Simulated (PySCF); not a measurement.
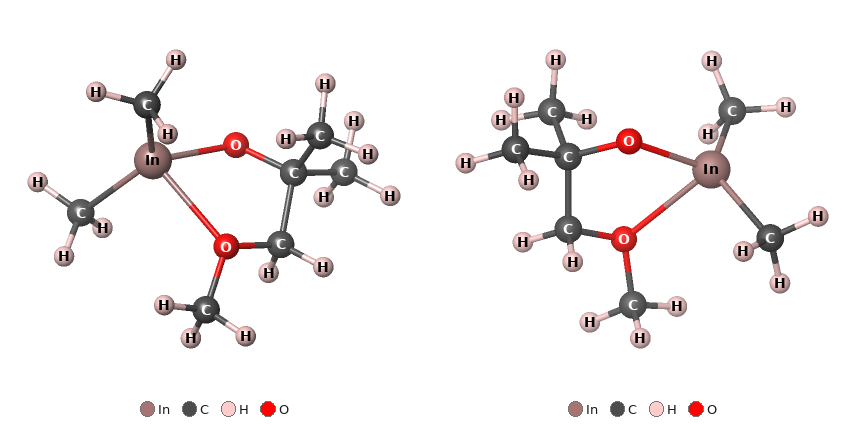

Two views of one molecule.

Computed geometry: PBE0-D3(BJ)/def2-SVP optimisation. No frequency run is at hand to confirm it as a minimum.

> Count the atoms of each element.

C₇H₁₇InO₂, 27 atoms: 7 carbon, 17 hydrogen, 1 indium and 2 oxygen.

> How many bonds of each kind are drawn?

17 C–H, 3 C–C, 3 C–O, 2 C–In, 2 In–O. Sticks follow a distance rule.

> Give the symmetry (Schoenflies symbol).

C1.

Cost: the PBE0-D3(BJ)/def2-SVP geometry optimisation behind this took 3.7 min of wall time on 2 threads of Intel Xeon Platinum 8488C. Shared host.
